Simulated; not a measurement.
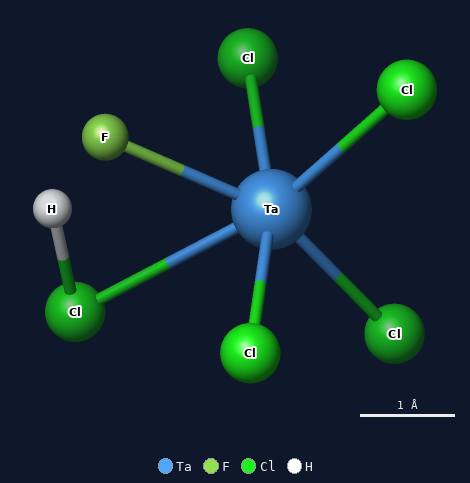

The input geometry (ball-and-stick view, seen at a tilt). Sticks mark near contacts. Bond lengths as drawn: Cl–H 1.54 Å, Cl–Ta 2.26 to 2.58 Å and F–Ta 2.08 Å.

**Run report: TaHCl5F, molecular dynamics (part 1 of 5)**

The run: molecular dynamics of TaHCl5F. Method and program: RKS LDA/def2-SVP.

It belongs to a series of runs on one base structure; here: dynamics from the highest image of the converged band.

### Input
```yaml
crystal:
  periodic: [false, false, false]
  atoms:
    - { symbol: Ta, position_ang: [-0.095809, -0.224766, 0.154895] }
    - { symbol: F, position_ang: [1.907139, 0.26177, 0.405366] }
    - { symbol: Cl, position_ang: [-0.228518, 0.130731, 2.435991] }
    - { symbol: Cl, position_ang: [0.518294, -0.619914, -2.039079] }
    - { symbol: Cl, position_ang: [-0.889745, 1.847612, -0.32365] }
    - { symbol: Cl, position_ang: [-1.912821, -1.568901, 0.077076] }
    - { symbol: Cl, position_ang: [1.384733, -2.252995, 0.744204] }
    - { symbol: H, position_ang: [2.098228, -0.892038, 0.633196] }
basis:
  gaussian: { orbitals: def2-SVP }
hamiltonian:
  xc: lda
md:
  timestep: 0.5
  n_steps: 200
  ensemble: nve
  temperature: 300.0
  initial_velocities: maxwell_boltzmann
  seed: 6700
```

Run on 4 threads of Arm Neoverse V1, 24 GiB of memory available, shared host.

Run as:
```bash
dft run input.yaml --threads 4 --pin off --max-ram 5120MiB --backend cpu --events-out ev --progress --plain --runs-dir out
```

### Output
```
Engine: dft, aarch64-unknown-linux-gnu
Functional definition: SPW92
  exchange = slater_x
  correlation = pw_c
1485 factors; their error is unknown
mean field evaluation 1: about -66660.7991 eV, gradient 3.3e1 eV
mean field evaluation 2: about -66637.1661 eV, gradient 1.2e2 eV
mean field evaluation 4: about -66662.5906 eV, gradient 1.2e1 eV
mean field evaluation 8: about -66662.9384 eV, gradient 2.7e-1 eV
mean field evaluation 16: about -66662.8456 eV, gradient 6.9e-4 eV
mean field -66662.84562536 eV, -2449.8143910322 hartree, gradient 6.5e-5 eV, S^2 0.000000; 0 other end points of the search recorded, 0 dependent functions left out
the calculation of the forces begins
reference -66662.84568792 eV, -2449.8143933312 hartree; 54, 54 occupied and 87, 87 virtual orbitals, 1485 factors
md step     0: t =     0.00 fs  T =   300.0 K  F+E_penalty+E_count = -66662.84562536 eV  E_kin = 0.232668 eV  conserved = -66662.61295736 eV  (29 SCF iters)
these checks for a lower state are left out or cut short: starts, cluster_reference, orbital_swaps, neighbouring_geometries, increment
1485 factors; their error is unknown
mean field -66662.84540815 eV, -2449.8143830501 hartree, gradient 1.8e-5 eV, S^2 0.000000; 0 other end points of the search recorded, 0 dependent functions left out
the calculation of the forces begins
reference -66662.84547072 eV, -2449.8143853494 hartree; 54, 54 occupied and 87, 87 virtual orbitals, 1485 factors
md step     1: t =     0.50 fs  T =   299.7 K  F+E_penalty+E_count = -66662.84540815 eV  E_kin = 0.232451 eV  conserved = -66662.61295747 eV  (32 SCF iters)
[... from here on the SCF iterations and repeated set-up lines of each step are left out, up to the last step ...]
md step     2: t =     1.00 fs  T =   298.8 K  F+E_penalty+E_count = -66662.84469336 eV  E_kin = 0.231737 eV  conserved = -66662.61295608 eV  (32 SCF iters)
md step     3: t =     1.50 fs  T =   297.3 K  F+E_penalty+E_count = -66662.84350739 eV  E_kin = 0.230554 eV  conserved = -66662.61295332 eV  (32 SCF iters)
md step     4: t =     2.00 fs  T =   295.2 K  F+E_penalty+E_count = -66662.84190209 eV  E_kin = 0.228953 eV  conserved = -66662.61294878 eV  (32 SCF iters)
md step     5: t =     2.50 fs  T =   292.7 K  F+E_penalty+E_count = -66662.83995385 eV  E_kin = 0.227011 eV  conserved = -66662.61294323 eV  (32 SCF iters)
md step     6: t =     3.00 fs  T =   289.9 K  F+E_penalty+E_count = -66662.83775686 eV  E_kin = 0.224821 eV  conserved = -66662.61293615 eV  (33 SCF iters)
md step     7: t =     3.50 fs  T =   286.9 K  F+E_penalty+E_count = -66662.83542063 eV  E_kin = 0.222492 eV  conserved = -66662.61292910 eV  (33 SCF iters)
md step     8: t =     4.00 fs  T =   283.8 K  F+E_penalty+E_count = -66662.83305938 eV  E_kin = 0.220137 eV  conserved = -66662.61292220 eV  (33 SCF iters)
md step     9: t =     4.50 fs  T =   280.9 K  F+E_penalty+E_count = -66662.83078552 eV  E_kin = 0.217870 eV  conserved = -66662.61291585 eV  (33 SCF iters)
md step    10: t =     5.00 fs  T =   278.2 K  F+E_penalty+E_count = -66662.82870128 eV  E_kin = 0.215791 eV  conserved = -66662.61291064 eV  (33 SCF iters)
md step    11: t =     5.50 fs  T =   275.9 K  F+E_penalty+E_count = -66662.82689048 eV  E_kin = 0.213983 eV  conserved = -66662.61290707 eV  (33 SCF iters)
md step    12: t =     6.00 fs  T =   274.0 K  F+E_penalty+E_count = -66662.82541121 eV  E_kin = 0.212506 eV  conserved = -66662.61290535 eV  (33 SCF iters)
md step    13: t =     6.50 fs  T =   272.6 K  F+E_penalty+E_count = -66662.82429110 eV  E_kin = 0.211385 eV  conserved = -66662.61290573 eV  (33 SCF iters)
md step    14: t =     7.00 fs  T =   271.6 K  F+E_penalty+E_count = -66662.82352392 eV  E_kin = 0.210616 eV  conserved = -66662.61290806 eV  (33 SCF iters)
md step    15: t =     7.50 fs  T =   271.0 K  F+E_penalty+E_count = -66662.82307020 eV  E_kin = 0.210158 eV  conserved = -66662.61291251 eV  (33 SCF iters)
md step    16: t =     8.00 fs  T =   270.7 K  F+E_penalty+E_count = -66662.82285919 eV  E_kin = 0.209940 eV  conserved = -66662.61291871 eV  (33 SCF iters)
md step    17: t =     8.50 fs  T =   270.6 K  F+E_penalty+E_count = -66662.82279436 eV  E_kin = 0.209868 eV  conserved = -66662.61292588 eV  (31 SCF iters)
md step    18: t =     9.00 fs  T =   270.6 K  F+E_penalty+E_count = -66662.82276203 eV  E_kin = 0.209828 eV  conserved = -66662.61293357 eV  (33 SCF iters)
md step    19: t =     9.50 fs  T =   270.4 K  F+E_penalty+E_count = -66662.82264005 eV  E_kin = 0.209699 eV  conserved = -66662.61294115 eV  (33 SCF iters)
md step    20: t =    10.00 fs  T =   269.9 K  F+E_penalty+E_count = -66662.82230818 eV  E_kin = 0.209360 eV  conserved = -66662.61294803 eV  (33 SCF iters)
md step    21: t =    10.50 fs  T =   269.1 K  F+E_penalty+E_count = -66662.82165779 eV  E_kin = 0.208704 eV  conserved = -66662.61295357 eV  (33 SCF iters)
md step    22: t =    11.00 fs  T =   267.7 K  F+E_penalty+E_count = -66662.82060100 eV  E_kin = 0.207644 eV  conserved = -66662.61295733 eV  (33 SCF iters)
md step    23: t =    11.50 fs  T =   265.8 K  F+E_penalty+E_count = -66662.81907771 eV  E_kin = 0.206119 eV  conserved = -66662.61295908 eV  (33 SCF iters)
md step    24: t =    12.00 fs  T =   263.2 K  F+E_penalty+E_count = -66662.81706029 eV  E_kin = 0.204102 eV  conserved = -66662.61295864 eV  (33 SCF iters)
md step    25: t =    12.50 fs  T =   259.9 K  F+E_penalty+E_count = -66662.81455617 eV  E_kin = 0.201600 eV  conserved = -66662.61295630 eV  (33 SCF iters)
md step    26: t =    13.00 fs  T =   256.1 K  F+E_penalty+E_count = -66662.81160703 eV  E_kin = 0.198655 eV  conserved = -66662.61295242 eV  (32 SCF iters)
md step    27: t =    13.50 fs  T =   251.9 K  F+E_penalty+E_count = -66662.80828465 eV  E_kin = 0.195338 eV  conserved = -66662.61294621 eV  (32 SCF iters)
md step    28: t =    14.00 fs  T =   247.2 K  F+E_penalty+E_count = -66662.80468889 eV  E_kin = 0.191750 eV  conserved = -66662.61293878 eV  (32 SCF iters)
md step    29: t =    14.50 fs  T =   242.4 K  F+E_penalty+E_count = -66662.80093816 eV  E_kin = 0.188007 eV  conserved = -66662.61293066 eV  (32 SCF iters)
md step    30: t =    15.00 fs  T =   237.6 K  F+E_penalty+E_count = -66662.79716199 eV  E_kin = 0.184240 eV  conserved = -66662.61292240 eV  (32 SCF iters)
md step    31: t =    15.50 fs  T =   232.8 K  F+E_penalty+E_count = -66662.79349215 eV  E_kin = 0.180578 eV  conserved = -66662.61291455 eV  (31 SCF iters)
md step    32: t =    16.00 fs  T =   228.4 K  F+E_penalty+E_count = -66662.79005365 eV  E_kin = 0.177146 eV  conserved = -66662.61290759 eV  (31 SCF iters)
md step    33: t =    16.50 fs  T =   224.4 K  F+E_penalty+E_count = -66662.78695647 eV  E_kin = 0.174054 eV  conserved = -66662.61290213 eV  (31 SCF iters)
md step    34: t =    17.00 fs  T =   221.0 K  F+E_penalty+E_count = -66662.78428749 eV  E_kin = 0.171389 eV  conserved = -66662.61289850 eV  (32 SCF iters)
md step    35: t =    17.50 fs  T =   218.2 K  F+E_penalty+E_count = -66662.78210448 eV  E_kin = 0.169207 eV  conserved = -66662.61289700 eV  (32 SCF iters)
md step    36: t =    18.00 fs  T =   216.0 K  F+E_penalty+E_count = -66662.78043147 eV  E_kin = 0.167534 eV  conserved = -66662.61289785 eV  (32 SCF iters)
md step    37: t =    18.50 fs  T =   214.5 K  F+E_penalty+E_count = -66662.77925508 eV  E_kin = 0.166355 eV  conserved = -66662.61290031 eV  (31 SCF iters)
md step    38: t =    19.00 fs  T =   213.6 K  F+E_penalty+E_count = -66662.77852714 eV  E_kin = 0.165621 eV  conserved = -66662.61290573 eV  (32 SCF iters)
md step    39: t =    19.50 fs  T =   213.1 K  F+E_penalty+E_count = -66662.77816194 eV  E_kin = 0.165249 eV  conserved = -66662.61291297 eV  (32 SCF iters)
md step    40: t =    20.00 fs  T =   212.9 K  F+E_penalty+E_count = -66662.77804393 eV  E_kin = 0.165122 eV  conserved = -66662.61292202 eV  (33 SCF iters)
md step    41: t =    20.50 fs  T =   212.9 K  F+E_penalty+E_count = -66662.77803256 eV  E_kin = 0.165100 eV  conserved = -66662.61293216 eV  (32 SCF iters)
md step    42: t =    21.00 fs  T =   212.8 K  F+E_penalty+E_count = -66662.77797215 eV  E_kin = 0.165030 eV  conserved = -66662.61294263 eV  (32 SCF iters)
md step    43: t =    21.50 fs  T =   212.4 K  F+E_penalty+E_count = -66662.77770328 eV  E_kin = 0.164751 eV  conserved = -66662.61295261 eV  (32 SCF iters)
md step    44: t =    22.00 fs  T =   211.6 K  F+E_penalty+E_count = -66662.77707645 eV  E_kin = 0.164115 eV  conserved = -66662.61296114 eV  (32 SCF iters)
md step    45: t =    22.50 fs  T =   210.2 K  F+E_penalty+E_count = -66662.77596720 eV  E_kin = 0.163000 eV  conserved = -66662.61296721 eV  (32 SCF iters)
md step    46: t =    23.00 fs  T =   208.0 K  F+E_penalty+E_count = -66662.77429153 eV  E_kin = 0.161322 eV  conserved = -66662.61296961 eV  (32 SCF iters)
md step    47: t =    23.50 fs  T =   205.1 K  F+E_penalty+E_count = -66662.77202139 eV  E_kin = 0.159053 eV  conserved = -66662.61296807 eV  (32 SCF iters)
md step    48: t =    24.00 fs  T =   201.4 K  F+E_penalty+E_count = -66662.76919425 eV  E_kin = 0.156232 eV  conserved = -66662.61296198 eV  (32 SCF iters)
md step    49: t =    24.50 fs  T =   197.2 K  F+E_penalty+E_count = -66662.76591900 eV  E_kin = 0.152967 eV  conserved = -66662.61295156 eV  (32 SCF iters)
md step    50: t =    25.00 fs  T =   192.7 K  F+E_penalty+E_count = -66662.76237153 eV  E_kin = 0.149434 eV  conserved = -66662.61293770 eV  (33 SCF iters)
md step    51: t =    25.50 fs  T =   188.1 K  F+E_penalty+E_count = -66662.75877985 eV  E_kin = 0.145858 eV  conserved = -66662.61292195 eV  (32 SCF iters)
md step    52: t =    26.00 fs  T =   183.7 K  F+E_penalty+E_count = -66662.75539809 eV  E_kin = 0.142492 eV  conserved = -66662.61290636 eV  (32 SCF iters)
md step    53: t =    26.50 fs  T =   180.0 K  F+E_penalty+E_count = -66662.75247290 eV  E_kin = 0.139579 eV  conserved = -66662.61289372 eV  (32 SCF iters)
md step    54: t =    27.00 fs  T =   177.1 K  F+E_penalty+E_count = -66662.75020506 eV  E_kin = 0.137319 eV  conserved = -66662.61288595 eV  (32 SCF iters)
md step    55: t =    27.50 fs  T =   175.1 K  F+E_penalty+E_count = -66662.74871743 eV  E_kin = 0.135833 eV  conserved = -66662.61288448 eV  (32 SCF iters)
md step    56: t =    28.00 fs  T =   174.3 K  F+E_penalty+E_count = -66662.74803354 eV  E_kin = 0.135144 eV  conserved = -66662.61288953 eV  (32 SCF iters)
md step    57: t =    28.50 fs  T =   174.3 K  F+E_penalty+E_count = -66662.74807350 eV  E_kin = 0.135173 eV  conserved = -66662.61290026 eV  (31 SCF iters)
md step    58: t =    29.00 fs  T =   175.0 K  F+E_penalty+E_count = -66662.74866737 eV  E_kin = 0.135753 eV  conserved = -66662.61291469 eV  (32 SCF iters)
md step    59: t =    29.50 fs  T =   176.2 K  F+E_penalty+E_count = -66662.74958386 eV  E_kin = 0.136653 eV  conserved = -66662.61293102 eV  (32 SCF iters)
md step    60: t =    30.00 fs  T =   177.4 K  F+E_penalty+E_count = -66662.75056474 eV  E_kin = 0.137618 eV  conserved = -66662.61294657 eV  (32 SCF iters)
md step    61: t =    30.50 fs  T =   178.5 K  F+E_penalty+E_count = -66662.75136195 eV  E_kin = 0.138403 eV  conserved = -66662.61295924 eV  (31 SCF iters)
md step    62: t =    31.00 fs  T =   179.0 K  F+E_penalty+E_count = -66662.75176808 eV  E_kin = 0.138800 eV  conserved = -66662.61296804 eV  (32 SCF iters)
md step    63: t =    31.50 fs  T =   178.8 K  F+E_penalty+E_count = -66662.75163608 eV  E_kin = 0.138664 eV  conserved = -66662.61297240 eV  (32 SCF iters)
md step    64: t =    32.00 fs  T =   177.8 K  F+E_penalty+E_count = -66662.75088921 eV  E_kin = 0.137917 eV  conserved = -66662.61297232 eV  (32 SCF iters)
md step    65: t =    32.50 fs  T =   176.1 K  F+E_penalty+E_count = -66662.74952148 eV  E_kin = 0.136553 eV  conserved = -66662.61296830 eV  (32 SCF iters)
md step    66: t =    33.00 fs  T =   173.6 K  F+E_penalty+E_count = -66662.74759069 eV  E_kin = 0.134630 eV  conserved = -66662.61296113 eV  (32 SCF iters)
md step    67: t =    33.50 fs  T =   170.5 K  F+E_penalty+E_count = -66662.74520714 eV  E_kin = 0.132255 eV  conserved = -66662.61295186 eV  (33 SCF iters)
md step    68: t =    34.00 fs  T =   167.1 K  F+E_penalty+E_count = -66662.74251919 eV  E_kin = 0.129578 eV  conserved = -66662.61294098 eV  (33 SCF iters)
md step    69: t =    34.50 fs  T =   163.5 K  F+E_penalty+E_count = -66662.73969958 eV  E_kin = 0.126770 eV  conserved = -66662.61292920 eV  (33 SCF iters)
md step    70: t =    35.00 fs  T =   159.9 K  F+E_penalty+E_count = -66662.73693184 eV  E_kin = 0.124014 eV  conserved = -66662.61291793 eV  (33 SCF iters)
md step    71: t =    35.50 fs  T =   156.6 K  F+E_penalty+E_count = -66662.73439507 eV  E_kin = 0.121487 eV  conserved = -66662.61290769 eV  (33 SCF iters)
md step    72: t =    36.00 fs  T =   153.9 K  F+E_penalty+E_count = -66662.73225244 eV  E_kin = 0.119353 eV  conserved = -66662.61289921 eV  (33 SCF iters)
md step    73: t =    36.50 fs  T =   151.8 K  F+E_penalty+E_count = -66662.73063903 eV  E_kin = 0.117746 eV  conserved = -66662.61289317 eV  (33 SCF iters)
md step    74: t =    37.00 fs  T =   150.5 K  F+E_penalty+E_count = -66662.72965059 eV  E_kin = 0.116760 eV  conserved = -66662.61289026 eV  (33 SCF iters)
md step    75: t =    37.50 fs  T =   150.1 K  F+E_penalty+E_count = -66662.72933313 eV  E_kin = 0.116442 eV  conserved = -66662.61289109 eV  (32 SCF iters)
md step    76: t =    38.00 fs  T =   150.6 K  F+E_penalty+E_count = -66662.72967343 eV  E_kin = 0.116777 eV  conserved = -66662.61289621 eV  (33 SCF iters)
md step    77: t =    38.50 fs  T =   151.7 K  F+E_penalty+E_count = -66662.73059135 eV  E_kin = 0.117685 eV  conserved = -66662.61290603 eV  (31 SCF iters)
md step    78: t =    39.00 fs  T =   153.5 K  F+E_penalty+E_count = -66662.73193508 eV  E_kin = 0.119014 eV  conserved = -66662.61292068 eV  (32 SCF iters)
md step    79: t =    39.50 fs  T =   155.4 K  F+E_penalty+E_count = -66662.73348134 eV  E_kin = 0.120542 eV  conserved = -66662.61293969 eV  (32 SCF iters)
md step    80: t =    40.00 fs  T =   157.3 K  F+E_penalty+E_count = -66662.73494395 eV  E_kin = 0.121982 eV  conserved = -66662.61296199 eV  (32 SCF iters)
md step    81: t =    40.50 fs  T =   158.6 K  F+E_penalty+E_count = -66662.73599379 eV  E_kin = 0.123008 eV  conserved = -66662.61298542 eV  (32 SCF iters)
md step    82: t =    41.00 fs  T =   159.0 K  F+E_penalty+E_count = -66662.73629423 eV  E_kin = 0.123288 eV  conserved = -66662.61300667 eV  (32 SCF iters)
md step    83: t =    41.50 fs  T =   158.0 K  F+E_penalty+E_count = -66662.73555360 eV  E_kin = 0.122533 eV  conserved = -66662.61302100 eV  (32 SCF iters)
md step    84: t =    42.00 fs  T =   155.5 K  F+E_penalty+E_count = -66662.73359390 eV  E_kin = 0.120570 eV  conserved = -66662.61302428 eV  (32 SCF iters)
md step    85: t =    42.50 fs  T =   151.4 K  F+E_penalty+E_count = -66662.73042021 eV  E_kin = 0.117408 eV  conserved = -66662.61301225 eV  (32 SCF iters)
md step    86: t =    43.00 fs  T =   146.1 K  F+E_penalty+E_count = -66662.72627667 eV  E_kin = 0.113293 eV  conserved = -66662.61298357 eV  (31 SCF iters)
md step    87: t =    43.50 fs  T =   140.2 K  F+E_penalty+E_count = -66662.72165659 eV  E_kin = 0.108714 eV  conserved = -66662.61294224 eV  (31 SCF iters)
md step    88: t =    44.00 fs  T =   134.5 K  F+E_penalty+E_count = -66662.71723958 eV  E_kin = 0.104343 eV  conserved = -66662.61289690 eV  (32 SCF iters)
md step    89: t =    44.50 fs  T =   130.1 K  F+E_penalty+E_count = -66662.71375239 eV  E_kin = 0.100893 eV  conserved = -66662.61285973 eV  (32 SCF iters)
md step    90: t =    45.00 fs  T =   127.6 K  F+E_penalty+E_count = -66662.71177971 eV  E_kin = 0.098937 eV  conserved = -66662.61284284 eV  (32 SCF iters)
md step    91: t =    45.50 fs  T =   127.3 K  F+E_penalty+E_count = -66662.71158551 eV  E_kin = 0.098733 eV  conserved = -66662.61285252 eV  (32 SCF iters)
md step    92: t =    46.00 fs  T =   129.1 K  F+E_penalty+E_count = -66662.71301932 eV  E_kin = 0.100133 eV  conserved = -66662.61288632 eV  (32 SCF iters)
md step    93: t =    46.50 fs  T =   132.3 K  F+E_penalty+E_count = -66662.71555050 eV  E_kin = 0.102616 eV  conserved = -66662.61293460 eV  (32 SCF iters)
md step    94: t =    47.00 fs  T =   135.9 K  F+E_penalty+E_count = -66662.71841678 eV  E_kin = 0.105433 eV  conserved = -66662.61298401 eV  (32 SCF iters)
md step    95: t =    47.50 fs  T =   139.0 K  F+E_penalty+E_count = -66662.72082902 eV  E_kin = 0.107806 eV  conserved = -66662.61302259 eV  (32 SCF iters)
md step    96: t =    48.00 fs  T =   140.7 K  F+E_penalty+E_count = -66662.72215711 eV  E_kin = 0.109114 eV  conserved = -66662.61304324 eV  (31 SCF iters)
md step    97: t =    48.50 fs  T =   140.5 K  F+E_penalty+E_count = -66662.72204440 eV  E_kin = 0.109000 eV  conserved = -66662.61304449 eV  (32 SCF iters)
md step    98: t =    49.00 fs  T =   138.5 K  F+E_penalty+E_count = -66662.72043700 eV  E_kin = 0.107407 eV  conserved = -66662.61302953 eV  (31 SCF iters)
md step    99: t =    49.50 fs  T =   134.8 K  F+E_penalty+E_count = -66662.71754301 eV  E_kin = 0.104540 eV  conserved = -66662.61300289 eV  (31 SCF iters)
md step   100: t =    50.00 fs  T =   130.0 K  F+E_penalty+E_count = -66662.71375670 eV  E_kin = 0.100786 eV  conserved = -66662.61297055 eV  (32 SCF iters)
md step   101: t =    50.50 fs  T =   124.6 K  F+E_penalty+E_count = -66662.70956954 eV  E_kin = 0.096632 eV  conserved = -66662.61293771 eV  (32 SCF iters)
md step   102: t =    51.00 fs  T =   119.4 K  F+E_penalty+E_count = -66662.70549061 eV  E_kin = 0.092582 eV  conserved = -66662.61290834 eV  (32 SCF iters)
md step   103: t =    51.50 fs  T =   114.9 K  F+E_penalty+E_count = -66662.70198288 eV  E_kin = 0.089098 eV  conserved = -66662.61288492 eV  (32 SCF iters)
md step   104: t =    52.00 fs  T =   111.6 K  F+E_penalty+E_count = -66662.69941787 eV  E_kin = 0.086549 eV  conserved = -66662.61286934 eV  (32 SCF iters)
md step   105: t =    52.50 fs  T =   109.8 K  F+E_penalty+E_count = -66662.69804358 eV  E_kin = 0.085181 eV  conserved = -66662.61286279 eV  (32 SCF iters)
md step   106: t =    53.00 fs  T =   109.7 K  F+E_penalty+E_count = -66662.69796404 eV  E_kin = 0.085098 eV  conserved = -66662.61286602 eV  (32 SCF iters)
md step   107: t =    53.50 fs  T =   111.2 K  F+E_penalty+E_count = -66662.69912741 eV  E_kin = 0.086248 eV  conserved = -66662.61287952 eV  (32 SCF iters)
md step   108: t =    54.00 fs  T =   114.0 K  F+E_penalty+E_count = -66662.70132151 eV  E_kin = 0.088419 eV  conserved = -66662.61290275 eV  (32 SCF iters)
md step   109: t =    54.50 fs  T =   117.7 K  F+E_penalty+E_count = -66662.70418129 eV  E_kin = 0.091247 eV  conserved = -66662.61293474 eV  (32 SCF iters)
md step   110: t =    55.00 fs  T =   121.5 K  F+E_penalty+E_count = -66662.70721027 eV  E_kin = 0.094237 eV  conserved = -66662.61297294 eV  (31 SCF iters)
md step   111: t =    55.50 fs  T =   124.8 K  F+E_penalty+E_count = -66662.70982568 eV  E_kin = 0.096813 eV  conserved = -66662.61301281 eV  (31 SCF iters)
md step   112: t =    56.00 fs  T =   126.9 K  F+E_penalty+E_count = -66662.71143407 eV  E_kin = 0.098386 eV  conserved = -66662.61304763 eV  (31 SCF iters)
```

Cost: the LDA/def2-SVP dynamics run behind this (8 atoms in its input) took 5.5 min of wall time on 4 threads of Arm Neoverse V1. The machine was shared, and the program was a development build.
